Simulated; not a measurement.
# MgSn2N2: one candidate of a structure search, part 4 of 4

Where does this trial cell of MgSn2N2 go when cell and atoms are let free?

DFT PBE, scalar-relativistic, plane waves, PAW. Earlier steps stand in the parts before.

**5. Second relaxation, mesh chosen anew**

Contents of input.yaml:

```yaml
crystal:
  lattice:
    - [5.7048921501, 0.0, 0.0]
    - [-2.852446075, 4.9405815279, 0.0]
    - [0.0, 0.0, 5.5911878438]
  atoms:
    - { symbol: Mg, position: [0.0, 0.0, 0.0] }
    - { symbol: Sn, position: [0.3333333333, 0.6666666667, 0.0] }
    - { symbol: Sn, position: [0.3333333333, 0.6666666667, 0.5] }
    - { symbol: "N", position: [0.6666666667, 0.3333333333, 0.9006798757] }
    - { symbol: "N", position: [0.6666666667, 0.3333333333, 0.0993201243] }
basis:
  ecutwfc: 420
kpoints:
  mp_grid: { grid: [12, 12, 8] }
hamiltonian:
  xc: pbe
scf:
  occupations: { method: gaussian, width: 0.1 }
output:
  forces: true
  stress: true
  eigenvalues: true
  write_density: true
  write_potential: true
  elf: true
  volumetric_format: npy
relax:
  adjacent_minimum: "off"
  f_tol: 0.01
  max_steps: 80
  cell: { stress_tol: 0.05 }
```

The run is started by

```bash
$ dft run input.yaml --threads 1 --pin off --max-ram 2560MiB --backend cpu --events-out ev --progress --plain --runs-dir out
```

The log of the run:

```text
Warning: RAYON_NUM_THREADS=1 ignored (pool sized by the plan → 1); use --threads N
Engine: dft, x86_64-unknown-linux-gnu
Pseudopotentials: kind: paw
Pseudopotential: Mg, paw, valence charge 10, recommended cutoff 420 eV (normal), Mg.paw
Pseudopotential: Sn, paw, valence charge 14, recommended cutoff 420 eV (normal), Sn.paw
Pseudopotential: N, paw, valence charge 5, recommended cutoff 420 eV (normal), N.paw
Functional definition: PBE
  parameter kappa = 0.804
  parameter beta = 0.06672455060314922
  exchange = pbe_x(kappa = kappa, mu = beta*pi^2/3)
  correlation = pbe_c(beta = beta)
Crystal: 5 atoms, lattice volume = 157.590 Å³
Basis set: ecut = 420 eV, 3103 PW (Γ), exchange–correlation on 80×80×80 points (8 copies of the dense FFT grid, shifted against one another)
Bands: 29, of which v1, the nominal top of the filled ones, is band 24 counted from 1 (23 counted from 0)
Symmetry: 12 space group operations
Space group: P-6m2 (ITA 187), of the structure as read, at distance tolerance 5.4e-5 Å
k-points: 95 of 1152 (time reversal used)
Non-local potential: Mg, projectors of the file, l = 0: 3, l = 1: 2, l = 2: 1
Non-local potential: Sn, projectors of the file, l = 0: 2, l = 1: 2, l = 2: 2, l = 3: 2
Non-local potential: N, projectors of the file, l = 0: 2, l = 1: 2, l = 2: 1
PAW form: soft (Blöchl's): semilocal exchange-correlation on the pseudo side does not see the compensation charge
PAW one-centre angular grid: Mg, 110 points (default); XC on 64 Gauss nodes
PAW one-centre angular grid: Sn, 590 points (default); XC on 64 Gauss nodes
PAW one-centre angular grid: N, 110 points (default); XC on 64 Gauss nodes
Initial density: superposition of atomic densities (neutral atoms: chi_scale 0, normalization atom), corrected by the library's trained network
Initial wavefunctions: pseudopotential atomic-orbital guess
Functional: x = pbe(κ = 0.804, μ = 0.2195149727645171), c = pbe(β = 0.06672455060314922)
SCF iter   1: F=—  HF=-14737.497193 eV  |F-HF|=—  |Δ(HF+E_count)|=         —  Δρ=6.76e-3  dr2=1.96e-1  ethr=1.77e-3  ⟨swp⟩=6.5  Hψ=13285  notcnv=0
preconditioner: auto → LDOS  [metal: Δε(μ)=0.012 eV  Ē_g=7.013 eV  σ=0.100 eV  W_gap=0.06  n_scr=26 (ndim 8)  ℏωp=12.5 eV  f_vac=0.126  D(μ)=2.12/eV (n_scr^D=8)  β→1.0]
SCF iter   2: F=—  HF=-14737.450794 eV  |F-HF|=—  |Δ(HF+E_count)|=   4.64e-2  Δρ=4.10e-3  dr2=7.05e-2  ethr=4.09e-4  ⟨swp⟩=3.0  Hψ=5056  notcnv=0  defer=43
SCF iter   3: F=—  HF=-14737.435250 eV  |F-HF|=—  |Δ(HF+E_count)|=   1.55e-2  Δρ=9.41e-4  dr2=3.71e-3  ethr=1.47e-4  ⟨swp⟩=2.1  Hψ=3939  notcnv=0  defer=42
SCF iter   4: F=—  HF=-14737.434442 eV  |F-HF|=—  |Δ(HF+E_count)|=   8.08e-4  Δρ=2.57e-4  dr2=1.27e-4  ethr=7.73e-6  ⟨swp⟩=2.0  Hψ=3824  notcnv=0  defer=42
SCF iter   5: F=—  HF=-14737.434418 eV  |F-HF|=—  |Δ(HF+E_count)|=   2.39e-5  Δρ=7.43e-5  dr2=1.25e-5  ethr=2.65e-7  ⟨swp⟩=2.0  Hψ=5279  notcnv=0  defer=42
SCF iter   6: F=—  HF=-14737.434426 eV  |F-HF|=—  |Δ(HF+E_count)|=   8.20e-6  Δρ=2.29e-5  dr2=1.34e-6  ethr=2.61e-8  ⟨swp⟩=2.0  Hψ=4290  notcnv=0  defer=42
SCF iter   7: F=-14737.434427 eV  HF=-14737.434427 eV  |F-HF|=1.64e-8  |Δ(HF+E_count)|=   4.27e-7  Δρ=4.88e-6  dr2=7.04e-8  ethr=2.08e-10  ⟨swp⟩=11.7  Hψ=23188  notcnv=0
SCF 1 converged in 7 iterations: F = -14737.434427 eV  dr2 = 7.04e-8
relax step   1: F+E_penalty+E_count = -14737.43442683 eV  Δ(F+E_penalty+E_count) = +0.000e0 eV  max|allowed force component| = 1.124e-2 eV/Å  Δτ_max = 0.0000 Å  P = +0.655 GPa  Ω = 157.590 Å³  (7 SCF iters, dr2 threshold 1.00e-7 eV, accepted)
Crystal: 5 atoms, lattice volume = 160.858 Å³
Basis set: ecut = 420 eV, 3211 PW (Γ), exchange–correlation on 80×80×80 points (8 copies of the dense FFT grid, shifted against one another)
Initial density: handed on by an earlier stage of this run
Initial wavefunctions: those handed on with the density
iter 1 solved again at ethr=3.28e-5 eV; its pass at ethr=3.10e-3 eV (dr2=1.58e-2 eV) is discarded
SCF iter   1: F=—  HF=-14737.458553 eV  |F-HF|=—  |Δ(HF+E_count)|=         —  Δρ=3.36e-3  dr2=1.62e-2  ethr=3.28e-5  ⟨swp⟩=2.0  Hψ=14690  notcnv=0
preconditioner: auto → LDOS  [metal: Δε(μ)=0.013 eV  Ē_g=7.001 eV  σ=0.100 eV  W_gap=0.07  n_scr=28 (ndim 8)  ℏωp=12.4 eV  f_vac=0.135  D(μ)=2.14/eV (n_scr^D=8)  β→1.0]
SCF iter   2: F=—  HF=-14737.454965 eV  |F-HF|=—  |Δ(HF+E_count)|=   3.59e-3  Δρ=6.67e-4  dr2=5.91e-4  ethr=3.28e-5  ⟨swp⟩=2.0  Hψ=3620  notcnv=0
SCF iter   3: F=—  HF=-14737.454888 eV  |F-HF|=—  |Δ(HF+E_count)|=   7.78e-5  Δρ=1.43e-4  dr2=8.49e-5  ethr=1.23e-6  ⟨swp⟩=2.0  Hψ=3659  notcnv=0
SCF iter   4: F=—  HF=-14737.454860 eV  |F-HF|=—  |Δ(HF+E_count)|=   2.75e-5  Δρ=6.70e-5  dr2=9.64e-6  ethr=1.77e-7  ⟨swp⟩=2.0  Hψ=4491  notcnv=0
SCF iter   5: F=—  HF=-14737.454860 eV  |F-HF|=—  |Δ(HF+E_count)|=   1.23e-7  Δρ=2.12e-5  dr2=1.16e-6  ethr=2.01e-8  ⟨swp⟩=2.0  Hψ=4570  notcnv=0
SCF iter   6: F=-14737.454860 eV  HF=-14737.454860 eV  |F-HF|=7.54e-9  |Δ(HF+E_count)|=   3.80e-8  Δρ=5.47e-6  dr2=6.93e-8  ethr=1.04e-9  ⟨swp⟩=12.6  Hψ=23401  notcnv=0
SCF 2 converged in 6 iterations: F = -14737.454860 eV  dr2 = 6.93e-8
relax step   2: F+E_penalty+E_count = -14737.45486000 eV  Δ(F+E_penalty+E_count) = -2.043e-2 eV  max|allowed force component| = 3.138e-2 eV/Å  Δτ_max = 0.0143 Å  P = -0.085 GPa  Ω = 160.858 Å³  energy of the carried Pulay correction = -2.433e-3 eV  (6 SCF iters, dr2 threshold 5.00e-7 eV, accepted)
Crystal: 5 atoms, lattice volume = 160.482 Å³
iter 1 solved again at ethr=6.20e-7 eV; its pass at ethr=3.10e-3 eV (dr2=2.97e-4 eV) is discarded
SCF iter   1: F=—  HF=-14737.455975 eV  |F-HF|=—  |Δ(HF+E_count)|=         —  Δρ=4.90e-4  dr2=3.39e-4  ethr=6.20e-7  ⟨swp⟩=2.8  Hψ=14076  notcnv=0
preconditioner: auto → LDOS  [metal: Δε(μ)=0.010 eV  Ē_g=7.006 eV  σ=0.100 eV  W_gap=0.05  n_scr=28 (ndim 8)  ℏωp=12.4 eV  f_vac=0.130  D(μ)=2.27/eV (n_scr^D=8)  β→1.0]
SCF iter   2: F=—  HF=-14737.455902 eV  |F-HF|=—  |Δ(HF+E_count)|=   7.28e-5  Δρ=9.95e-5  dr2=1.19e-5  ethr=6.20e-7  ⟨swp⟩=2.0  Hψ=3623  notcnv=0
SCF iter   3: F=—  HF=-14737.455884 eV  |F-HF|=—  |Δ(HF+E_count)|=   1.84e-5  Δρ=2.01e-5  dr2=1.72e-6  ethr=2.47e-8  ⟨swp⟩=2.0  Hψ=4676  notcnv=0
SCF iter   4: F=-14737.455883 eV  HF=-14737.455883 eV  |F-HF|=4.85e-8  |Δ(HF+E_count)|=   1.82e-7  Δρ=9.08e-6  dr2=1.42e-7  ethr=5.84e-10  ⟨swp⟩=12.0  Hψ=22538  notcnv=0
SCF 3 converged in 4 iterations: F = -14737.455883 eV  dr2 = 1.42e-7
relax step   3: F+E_penalty+E_count = -14737.45588341 eV  Δ(F+E_penalty+E_count) = -1.023e-3 eV  max|allowed force component| = 1.480e-2 eV/Å  Δτ_max = 0.0021 Å  P = -0.012 GPa  Ω = 160.482 Å³  energy of the carried Pulay correction = -2.156e-3 eV  (4 SCF iters, dr2 threshold 2.80e-7 eV, accepted)
Crystal: 5 atoms, lattice volume = 160.459 Å³
iter 1 solved again at ethr=5.16e-9 eV; its pass at ethr=3.10e-3 eV (dr2=2.48e-6 eV) is discarded
SCF iter   1: F=—  HF=-14737.455926 eV  |F-HF|=—  |Δ(HF+E_count)|=         —  Δρ=4.34e-5  dr2=3.08e-6  ethr=5.16e-9  ⟨swp⟩=2.8  Hψ=13996  notcnv=0
preconditioner: auto → LDOS  [metal: Δε(μ)=0.009 eV  Ē_g=7.008 eV  σ=0.100 eV  W_gap=0.05  n_scr=28 (ndim 8)  ℏωp=12.4 eV  f_vac=0.130  D(μ)=2.25/eV (n_scr^D=8)  β→1.0]
SCF iter   2: F=—  HF=-14737.455906 eV  |F-HF|=—  |Δ(HF+E_count)|=   2.01e-5  Δρ=1.09e-5  dr2=2.03e-7  ethr=5.16e-9  ⟨swp⟩=2.0  Hψ=4666  notcnv=0
SCF iter   3: F=—  HF=-14737.455906 eV  |F-HF|=—  |Δ(HF+E_count)|=   3.61e-8  Δρ=3.51e-6  dr2=2.66e-8  ethr=2.85e-11  ⟨swp⟩=9.8  Hψ=20049  notcnv=0
SCF iter   4: F=-14737.455906 eV  HF=-14737.455906 eV  |F-HF|=8.49e-9  |Δ(HF+E_count)|=  6.22e-10  Δρ=1.78e-6  dr2=1.19e-8  ethr=2.85e-11  ⟨swp⟩=8.1  Hψ=16821  notcnv=0
SCF 4 converged in 4 iterations: F = -14737.455906 eV  dr2 = 1.19e-8
relax step   4: F+E_penalty+E_count = -14737.45590594 eV  Δ(F+E_penalty+E_count) = -2.253e-5 eV  max|allowed force component| = 4.536e-4 eV/Å  Δτ_max = 0.0001 Å  P = +0.001 GPa  Ω = 160.459 Å³  energy of the carried Pulay correction = -2.138e-3 eV  (4 SCF iters, dr2 threshold 1.37e-8 eV, accepted)
Initial wavefunctions: pseudopotential atomic-orbital guess (no wavefunctions were taken with the density)
iter 1 solved again at ethr=2.33e-7 eV; its pass at ethr=3.10e-3 eV (dr2=1.12e-4 eV) is discarded
SCF iter   1: F=—  HF=-14737.458139 eV  |F-HF|=—  |Δ(HF+E_count)|=         —  Δρ=9.12e-5  dr2=1.34e-6  ethr=2.33e-7  ⟨swp⟩=3.2  Hψ=21326  notcnv=0
SCF iter   2: F=—  HF=-14737.458211 eV  |F-HF|=—  |Δ(HF+E_count)|=   7.11e-5  Δρ=9.40e-6  dr2=8.78e-8  ethr=2.79e-9  ⟨swp⟩=2.0  Hψ=4689  notcnv=0
SCF iter   3: F=—  HF=-14737.458211 eV  |F-HF|=—  |Δ(HF+E_count)|=   1.94e-8  Δρ=2.31e-6  dr2=5.92e-9  ethr=1.83e-10  ⟨swp⟩=2.0  Hψ=4662  notcnv=0
SCF iter   4: F=—  HF=-14737.458211 eV  |F-HF|=—  |Δ(HF+E_count)|=   1.78e-9  Δρ=4.18e-7  dr2=3.86e-10  ethr=1.23e-11  ⟨swp⟩=2.0  Hψ=4659  notcnv=0
SCF iter   5: F=-14737.458211 eV  HF=-14737.458211 eV  |F-HF|=1.09e-11  |Δ(HF+E_count)|=  1.35e-10  Δρ=9.67e-8  dr2=3.37e-11  ethr=1.00e-12  ⟨swp⟩=8.3  Hψ=15961  notcnv=0
SCF 5 converged in 5 iterations: F = -14737.458211 eV  dr2 = 3.37e-11
relax step   5: F+E_penalty+E_count = -14737.45821054 eV  Δ(F+E_penalty+E_count) = -2.305e-3 eV  max|allowed force component| = 5.310e-3 eV/Å  Δτ_max = 0.0000 Å  P = +0.025 GPa  Ω = 160.459 Å³  stress off target by 4.41e-2 GPa  SCF on the basis re-selected at this cell (its energy is not comparable with the rows above)  (5 SCF iters)
basis re-selected at this cell: Δ(F+E_penalty+E_count) = -2.305e-3 eV, ΔP = +0.023 GPa vs the last step (what re-selecting the basis moved, of the pressure what is left beyond the Pulay correction that the steps carried, after the strain that the cell walked since its last selection, with what the two solves' SCF thresholds leave and, on support functions, any second-order correction that the steps lacked; it is no measure of the basis error at this ecutwfc). This SCF's stress stands 4.41e-2 GPa from its target on what of the cell is left free (relax.cell.stress_tol is 5.00e-2 GPa) and its largest allowed force component is 5.31e-3 eV/Å (relax.f_tol is 1.00e-2 eV/Å): within both
SCF converged after 5 iterations
Free energy (F): -14737.458211 eV
Harris-Foulkes:  -14737.458211 eV  (|F-HF|=1.09e-11)
Internal energy: -14737.446980 eV  (E = F + TS)
E sigma→0 (E₀):  -14737.452595 eV
Entropy (-TS):   -0.011230 eV (-2.246 meV/atom)
Fermi energy:    3.743479 eV
--- Per-component energies (eV) ---
  E_band       = -807.139630
  E_kinetic    = 696.309312
  E_local      = -5364.531414  (includes V_loc(G=0)·N_el)
  E_nonlocal   = 126.944329
  E_hartree    = 2440.453081
  E_xc         = -906.359362
  E_vxc        = -370.973495  (∫ρ·V_xc dr)
  E_paw        = -8818.404973  (= ΣΔE_a)
  E_vpaw       = -775.794552  (= ΣTr[D̂ρ^β])
  E_aug_tail   = 0.000171  (compensation charges beyond the density's cutoff)
  E_ewald      = -2911.858124
  E_smearing   = -0.011230  (= −TS)
  E_closure    = -0.000000  (closes the sum)
  Σ components = -14737.458211   (vs F -14737.458211, Δ=0.00e0)
--- Forces (eV/Å), atoms counted from 1 ---
  atom   1  Mg    -0.00000000    -0.00000000     0.00000000
  atom   2  Sn     0.00000000     0.00000000     0.00000000
  atom   3  Sn     0.00000000     0.00000000     0.00000000
  atom   4  N      0.00000000     0.00000000    -0.00530983
  atom   5  N      0.00000000     0.00000000     0.00530983
  max |Σ_I F_I| component: 4.39e-17 eV/Å
--- Stress (GPa, compression-positive) ---
        0.014698      -0.000000       0.000000
       -0.000000       0.014698       0.000000
        0.000000       0.000000       0.044120
  P = ⅓ Tr σ = 0.0245 GPa (0.245 kbar)
--- Band table (eV; the first three rows and the last of 95) ---
  k-point 0: bands = ["-73.1550", "-39.9405", "-39.8978", "-39.8978", "-20.3826", "-17.9301", "-17.8065", "-17.8065", "-17.7770", "-17.7770", "-17.2332", "-17.2332", "-17.2309", "-17.2309", "-17.1692", "-5.9144", "-4.8255", "-4.0799", "-4.0799", "-2.3942", "-0.3647", "1.0890", "2.7629", "2.7629", "3.6288", "5.3494", "5.3494", "6.0523", "6.0523"]
  k-point 1: bands = ["-73.1550", "-39.9405", "-39.8978", "-39.8978", "-20.3825", "-17.9128", "-17.8064", "-17.8064", "-17.7739", "-17.7739", "-17.2343", "-17.2343", "-17.2332", "-17.2332", "-17.1873", "-5.9253", "-4.7477", "-4.0788", "-4.0788", "-2.4041", "-0.9876", "1.8825", "2.8328", "2.8328", "3.6844", "5.2607", "5.2607", "5.9181", "5.9181"]
  k-point 2: bands = ["-73.1550", "-39.9405", "-39.8978", "-39.8978", "-20.3825", "-17.8670", "-17.8063", "-17.8063", "-17.7664", "-17.7664", "-17.2428", "-17.2428", "-17.2351", "-17.2333", "-17.2333", "-5.9495", "-4.5219", "-4.0768", "-4.0768", "-2.5015", "-1.7851", "3.0369", "3.0369", "3.1657", "3.9242", "4.9614", "4.9614", "5.6675", "5.6675"]
  k-point 94: bands = ["-73.1550", "-39.9405", "-39.8979", "-39.8978", "-20.3816", "-17.8060", "-17.8060", "-17.7867", "-17.7554", "-17.7553", "-17.3190", "-17.2553", "-17.2553", "-17.2331", "-17.2314", "-5.9338", "-4.5380", "-4.1695", "-3.3513", "-2.7279", "-2.6169", "1.9006", "2.8618", "3.2564", "3.7723", "5.2382", "5.9029", "6.8402", "6.8674"]
--- Relaxed structure (4 steps of the walk, 4 accepted, 1 SCFs on fresh bases) ---
  F+E_penalty+E_count = -14737.45821054 eV   max|allowed force component| = 5.310e-3 eV/Å   (the final SCF, on the basis selected at the relaxed cell)
  cell:  # Å, volume = 160.4589 Å³
    - [5.694772940143093, -2.8816229727096025e-11, 0.0]
    - [-2.8473864700465907, 4.931818034962525, 0.0]
    - [0.0, 0.0, 5.713211571488655]
  atoms:
    - { symbol: Mg, position: [3.95765817433726e-36, -5.9187438072312696e-34, 6.15672732487185e-20] }
    - { symbol: Sn, position: [0.33333333333333337, 0.6666666666666667, 6.15672732487185e-20] }
    - { symbol: Sn, position: [0.33333333333333337, 0.6666666666666667, 0.5000000000000001] }
    - { symbol: N, position: [0.6666666666666669, 0.33333333333333337, 0.9028304023156023] }
    - { symbol: N, position: [0.6666666666666669, 0.33333333333333337, 0.09716959768439799] }
```

It took 1.7 min on 1 thread of Intel Xeon 6975P-C (Granite Rapids), shared host; peak memory 0.67 GiB.

Step by step:

```
step  energy from step 1 (eV/cell)  largest force component (eV/Å)  pressure (GPa)  volume (Å³)
   1                        0.0000                          0.0112            0.66       157.59
   2                       -0.0204                          0.0314           -0.08       160.86
   3                       -0.0215                          0.0148           -0.01       160.48
   4                       -0.0215                          0.0005            0.00       160.46
   5                       -0.0238                          0.0053            0.02       160.46
```

Step 1 is the start. Step 5 repeats the geometry before it on a plane-wave basis chosen anew for that cell, so its energy need not be comparable with the rows above.

|  | before | after | change |
| --- | --- | --- | --- |
| a (Å) | 5.705 | 5.695 | -0.2 % |
| b (Å) | 5.705 | 5.695 | -0.2 % |
| c (Å) | 5.591 | 5.713 | +2.2 % |
| volume (Å³/atom) | 31.52 | 32.09 | +1.8 % |
| shortest distance (Å) | 1.111 | 1.110 | 0.0 % |
| space group (0.01 Å) | P-6m2 | P-6m2 | same |

Forces and stress were held to the start's 12 operations: a distortion of lower symmetry was not tested.

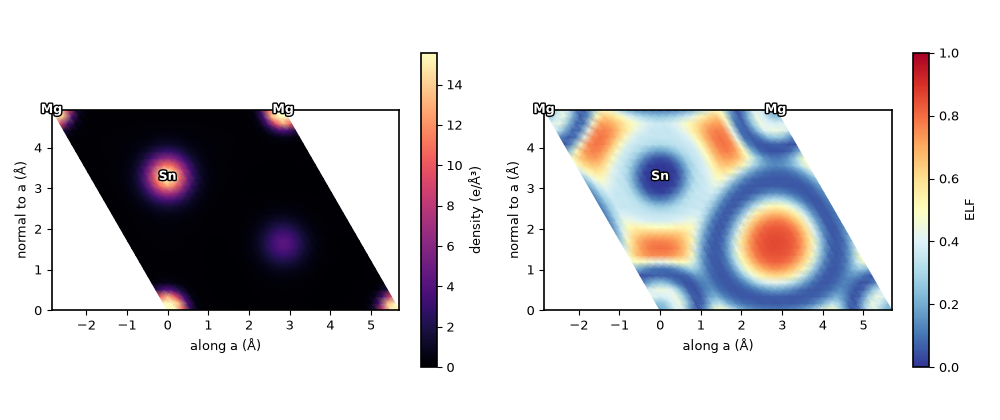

Density (left) and ELF (right) in a lattice plane of the grid's cell (edges 5.69 and 5.69 Å, at 0.000 of the third edge), which holds Mg and Sn. Only atoms in the plane are labelled; the density scale stops at 15.57 e/Å³. Both are smooth fields of the valence electrons: close to the nuclei they are not physical.

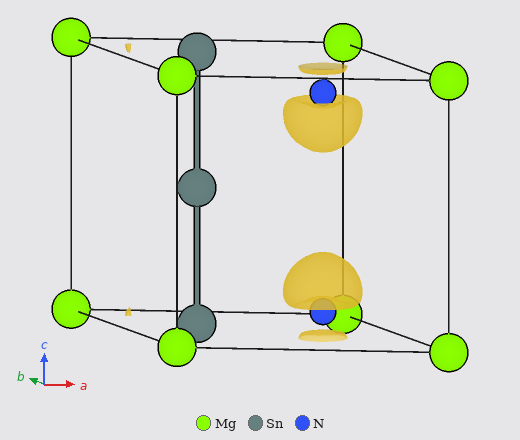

Surface of ELF = 0.80, drawn in one cell.

Outside the cores ELF peaks at 0.96 beside N, off the lines to its neighbours, 0.8 Å from N; 0.86 on the N–N line, 0.6 Å from N; 0.79 on the Mg–Sn line, 1.5 Å from Mg.

**6. Changed: symmetry.detect false, ecutrho_ratio 6**

Contents of input.yaml:

```yaml
crystal:
  lattice:
    - [5.6947729401, 0.0, 0.0]
    - [-2.84738647, 4.931818035, 0.0]
    - [0.0, 0.0, 5.7132115715]
  atoms:
    - { symbol: Mg, position: [0.0, 0.0, 0.0] }
    - { symbol: Sn, position: [0.3333333333, 0.6666666667, 0.0] }
    - { symbol: Sn, position: [0.3333333333, 0.6666666667, 0.5] }
    - { symbol: "N", position: [0.6666666667, 0.3333333333, 0.9028304023] }
    - { symbol: "N", position: [0.6666666667, 0.3333333333, 0.0971695977] }
  symmetry: { detect: false }
basis:
  ecutwfc: 420
  ecutrho_ratio: 6
kpoints:
  mp_grid: { grid: [12, 12, 8] }
hamiltonian:
  xc: pbe
scf:
  occupations: { method: gaussian, width: 0.1 }
output:
  forces: true
  eigenvalues: true
  stress: true
```

The run is started by

```bash
$ dft run input.yaml --threads 1 --pin off --max-ram 2560MiB --backend cpu --events-out ev --progress --plain --runs-dir out
```

The log of the run, shortened:

```text
Warning: RAYON_NUM_THREADS=1 ignored (pool sized by the plan → 1); use --threads N
[...]
Pseudopotentials: kind: paw
Pseudopotential: Mg, paw, valence charge 10, recommended cutoff 420 eV (normal), Mg.paw
Pseudopotential: Sn, paw, valence charge 14, recommended cutoff 420 eV (normal), Sn.paw
Pseudopotential: N, paw, valence charge 5, recommended cutoff 420 eV (normal), N.paw
Functional definition: PBE
[...]
Crystal: 5 atoms, lattice volume = 160.459 Å³
[...]
  atom   2  Sn     0.00000009    -0.00000013     0.00000307
  atom   3  Sn     0.00000006    -0.00000011    -0.00000237
  atom   4  N      0.00000001    -0.00000002    -0.00530685
  atom   5  N     -0.00000000    -0.00000004     0.00527169
[...]
--- Stress (GPa, compression-positive) ---
        0.014759      -0.000000       0.000000
       -0.000000       0.014759      -0.000000
        0.000000      -0.000000       0.044135
  P = ⅓ Tr σ = 0.0246 GPa (0.246 kbar)
--- Band table (eV; the first three rows and the last of 580) ---
[...]
```

It took 98 s on 1 thread of Intel Xeon 6975P-C (Granite Rapids), shared host; peak memory 2 GiB.

| run | ending | energy change | pressure (GPa) | gap (eV) | force (eV/Å) | cycles | time |
| --- | --- | --- | --- | --- | --- | --- | --- |
| step 5 | converged | 0 | 0.0 | 0.00 | 0.01 | - | 1.7 min |
| variant | converged | 0.0 meV/atom | 0.0 | 0.00 | 0.01 | 8 | 98 s |

Changing the use of symmetry and numerical grids leaves the energy as it was (0.0 meV/atom).

**7. Results**

What follows sums up all 4 parts. Changes of volume or cell count from the first structure of part 1.

```
                                                                       quantity                                                                       value
                                         symmetry at the end (tolerance 0.05 Å)                                                 space group P-6m2 (No. 187)
                                                              conventional cell  a = 5.695 Å, b = 5.695 Å, c = 5.713 Å, α = 90.00°, β = 90.00°, γ = 120.00°
                                                                         volume                                                               32.09 Å³/atom
energy over the elements (uncorrected; H, N, O, F and Cl as molecules), grey Sn                                                               +0.56 eV/atom
                                                                gap on the mesh                                                                none (metal)
```

What this shows: The space group P-6m2 (No. 187) is kept, and the volume per atom grows by 77.4 % from the first guess. With a positive formation energy it can't be a ground state. No finished test with a distortion of lower symmetry is shown, so the end may be a saddle point.
